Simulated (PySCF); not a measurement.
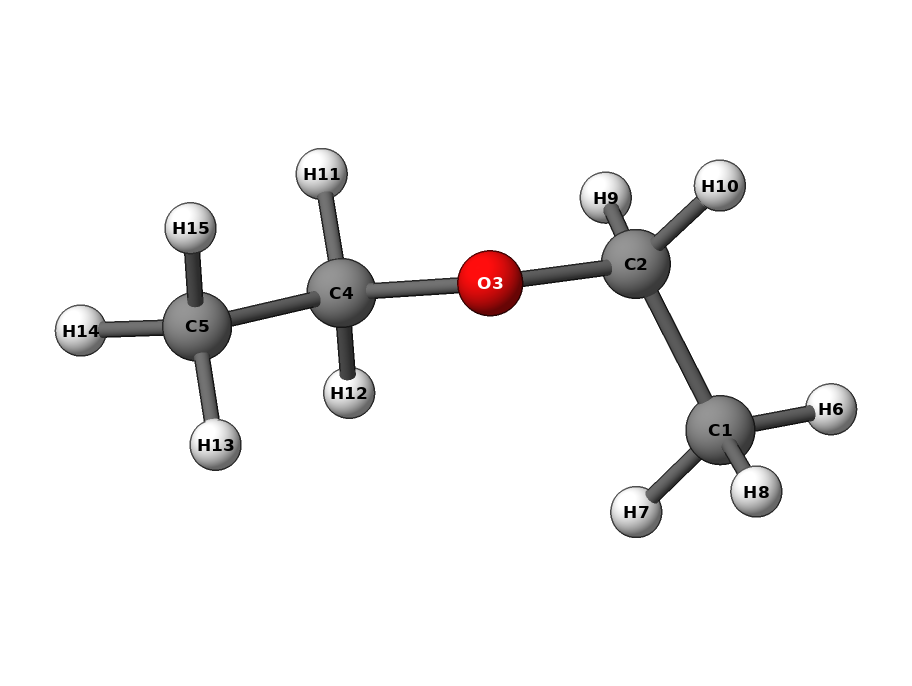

The questions are on isotropic NMR shieldings of the C atoms. Geometry: an image of a reaction path computed with GFN2-xTB, not a minimum. Method: GIAO PBE0/pcSseg-1 NMR shielding, non-relativistic, gas phase (PySCF 2.14.0).

**Which C atom is the most shielded (lowest chemical shift)?**

C1 (171.2 ppm).

**Which C atom is the least shielded (highest chemical shift)?**

C2 (117.1 ppm).

**How wide is the range of C shifts?**

54.1 ppm.

Give the isotropic NMR shieldings of the C atoms atom by atom.

| atom | σ (ppm) |
| --- | --- |
| C1 | 171.2 |
| C2 | 117.1 |
| C4 | 117.4 |
| C5 | 168.7 |

The PBE0/pcSseg-1 NMR shielding run behind this (15 atoms in its input) took 9.3 s of wall time on one thread of Arm Neoverse V1, with a peak memory of 0.68 GiB. The host was shared with other jobs.
